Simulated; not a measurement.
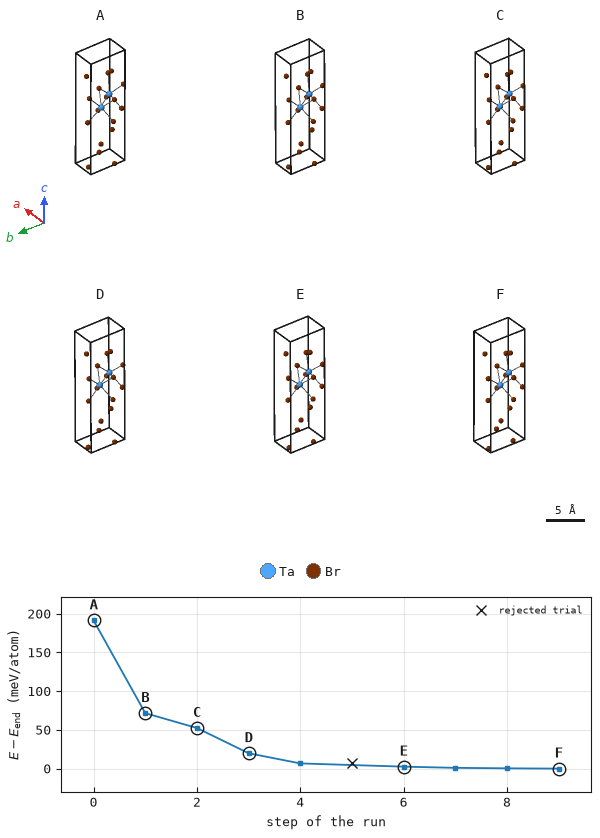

Frames of a relaxation of crystalline TaBr5 (a generated structure, set up in P1) (coarse preliminary run), marked on the history of the run. A ball-and-stick model of the cell of the calculation, seen from a free direction.

These are results of an electronic-structure code, DFT PBE, scalar-relativistic, plane waves, PAW, not measurements.

Input
```yaml
crystal:
  lattice:
    - [3.3625775144, 0.0141397516, 0.0234525648]
    - [0.024490768, 5.752295281, -0.0048842317]
    - [0.1255531725, -0.0150963856, 17.8959841874]
  atoms:
    - { symbol: Ta, position: [0.44264081, 0.4945438778, 0.4968571807] }
    - { symbol: Ta, position: [-0.0198501863, 1.0210390667, 0.5017485311] }
    - { symbol: Br, position: [-0.011745474, 0.3431010916, 0.3961599355] }
    - { symbol: Br, position: [0.5823402412, 0.8344374616, 0.3887828389] }
    - { symbol: Br, position: [-0.0058297717, 0.3125203423, 0.5902964774] }
    - { symbol: Br, position: [0.5161378931, 0.8123751622, 0.6114736734] }
    - { symbol: Br, position: [-0.0051537393, 0.3054231439, 0.0094693814] }
    - { symbol: Br, position: [0.4368932427, 0.8700959111, 0.0066998391] }
    - { symbol: Br, position: [0.5269450779, 0.1624318347, 0.7755837439] }
    - { symbol: Br, position: [-0.0687327876, 0.7102455251, 0.7566477677] }
    - { symbol: Br, position: [0.5362625701, 0.1319338675, 0.2399639683] }
    - { symbol: Br, position: [0.070092124, 0.6685193821, 0.2263166625] }
basis:
  ecutwfc: 420
kpoints:
  mp_grid: { grid: [6, 4, 2] }
hamiltonian:
  xc: pbe
scf:
  occupations: { method: gaussian, width: 0.2 }
  lower_state_search: "off"
output:
  forces: true
  stress: true
  eigenvalues: true
relax:
  adjacent_minimum: "off"
  f_tol: 0.025
  max_steps: 60
  cell: { stress_tol: 0.25 }
```

Run as
```bash
dft run input.yaml --threads 1 --pin off --max-ram 2560MiB --backend cpu --events-out ev --progress --plain --runs-dir out
```

Question: Describe the path.

Answer: The run was cut off at its time limit before the relaxation converged, so the last structure is only a point on the way. The largest move relative to the cell is that of Br8, 0.50 Å in a general direction near [−3 1 −1]. Largest moves by element: Br 0.50 Å, Ta 0.21 Å. Cell: a 3.363 → 3.526 Å (+4.9 %), b 5.752 → 5.652 Å (−1.7 %), c 17.896 → 17.784 Å (−0.6 %), α 90.1° → 90.4°, β 89.2° → 88.7°, γ 89.5° → 85.9°. Volume +2.1 %. Among the contacts that change: Br7–Br8 2.901 → 2.314 Å, Br7–Br8 (another image) 3.142 → 3.699 Å, Br5–Br9 3.886 → 3.353 Å, Br9–Br10 3.738 → 3.213 Å. New bonds form, among them: Br7–Br8 (2.90 → 2.31 Å). Bond angles that change, for instance: Br4–Ta1–Br5 149.9° → 138.4°, Br4–Ta2–Br4 72.0° → 82.7°, Ta2–Br4–Ta2 72.0° → 82.7°. The space group stays P1 (No. 1). Over 8 accepted moves (9 points after the start) the energy falls by 191 meV per atom. Largest force component: 3.9 eV/Å at the start, 0.031 eV/Å at the end. Pressure: 0.87 GPa at the start and 0.04 GPa at the end. The line search rejected the trial step at point 5 of the run. From step 0 to 1: Ta and Br atoms move most (0.19 Å), volume −1.0 %, energy −120 meV per atom. From step 1 to 2: Br9 moves most (0.17 Å), volume +0.4 %, energy −19.2 meV per atom. From step 2 to 3: Br7 moves most (0.19 Å), volume +0.6 %, energy −32.6 meV per atom. From step 3 to 6: Br atoms move most (0.20 Å), volume +4.3 %, energy −17.3 meV per atom. From step 6 to 9: Br atoms move most (0.17 Å), volume −2.1 %, energy −2.5 meV per atom.

```
step  E − E(0), meV/atom  largest force component, eV/Å  pressure, GPa  volume, Å³/atom      note
   0                0.00                         3.9302           0.87           28.844          
   1             -119.69                         0.5162          -0.20           28.559          
   2             -138.92                         0.6883           0.26           28.680          
   3             -171.50                         0.7814           1.04           28.859          
   4             -184.63                         0.5190          -0.35           30.490          
   5             -183.49                         0.8649          -0.59           30.067  rejected
   6             -188.83                         0.0741          -0.20           30.089          
   7             -190.35                         0.0369           0.02           29.650          
   8             -190.99                         0.0585           0.09           29.483          
   9             -191.37                         0.0313           0.04           29.450
```

Limits of the set-up: layers or molecules are held without a dispersion correction, so their spacing is unreliable.

Cost: the PBE cell relaxation behind this (12 atoms in its input) was stopped at its time limit after 5.4 min of wall time on one thread of Intel Xeon Gold 6455B (Sapphire Rapids), with a peak memory of 0.76 GiB. The host was shared, and the program was a development build.
